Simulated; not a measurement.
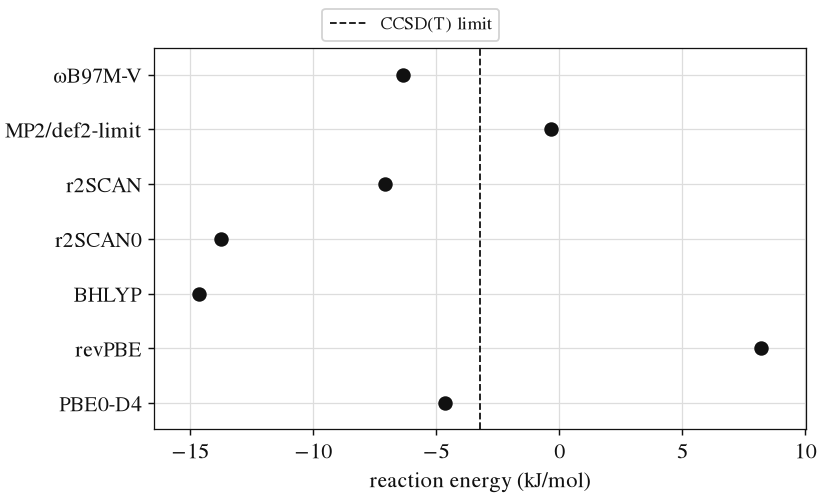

Electronic reaction energy of CHClF₄Si (F[SiH](Cl)C(F)(F)F) + CH₃FO (OCF) → C₂H₂F₄O (FCOC(F)(F)F) + SiH₂ClF (F[SiH2]Cl) (SMILES in brackets) at several levels (functionals in def2-TZVPP unless a basis is named), isolated molecules at PBE0-D4 triple-zeta geometries, minima by their frequencies, no zero-point or thermal terms. The line is frozen-core CCSD(T) at the basis limit (MP2 extrapolated from triple and quadruple zeta, plus CCSD(T) less MP2 in a smaller set). No dispersion term is added to r2SCAN, r2SCAN0, BHLYP and revPBE. The limit lies 7.6 kJ/mol from CCSD(T)/def2-TZVPP, so the line itself is uncertain by a part of that.

> What range do the values span, the line included?

From −14.6 kJ/mol (BHLYP) to 8.2 kJ/mol (revPBE).

> What do zero-point energy and temperature add?

Zero-point change −2.2 kJ/mol; at 298.15 K and 1 bar the CCSD(T) limit plus thermal terms gives an enthalpy of reaction of −7.9 and a free energy of −4.9 kJ/mol (harmonic PBE0-D4 modes, ideal gas).

Note: one conformer of each flexible molecule.
